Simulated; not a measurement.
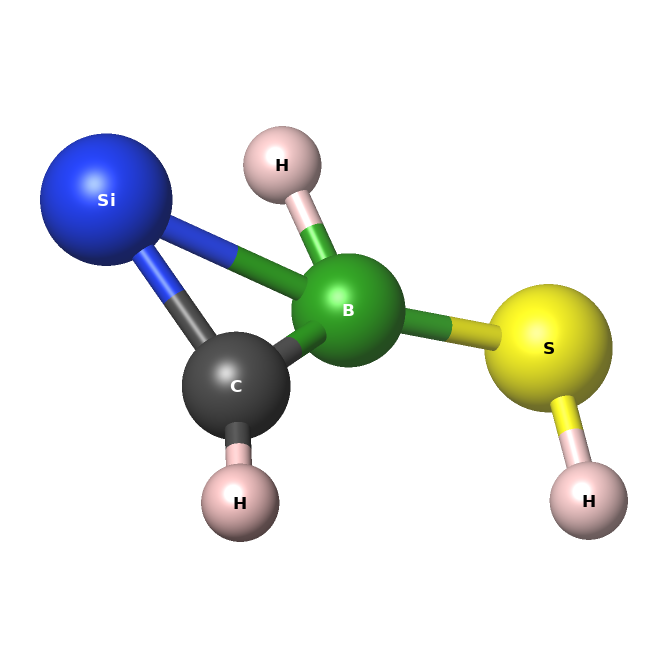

(Drawn from a calculation with the program.)

Every bond is drawn as one stick, whatever its order.

Question: Which formula does it have?

Answer: CH3BSSi, 7 atoms: 1 carbon, 3 hydrogen, 1 boron, 1 sulfur and 1 silicon.

Question: How many sets of symmetry-equivalent atoms are there?

Answer: 7: 1 Si, 1 C, 1 B, 1 S, 1 H, 1 H, 1 H.

Question: How many bonds of each kind are drawn?

Answer: 1 C–Si, 1 B–H, 1 C–B, 1 C–H, 1 B–S, 1 B–Si, 1 S–H. Sticks follow a distance rule.

Question: Which point group does it belong to?

Answer: Cs.

Time and hardware: the run behind this (7 atoms in its input) took 21 s on 2 threads of Intel Xeon 6975P-C. The host was shared, and the program was a development build.
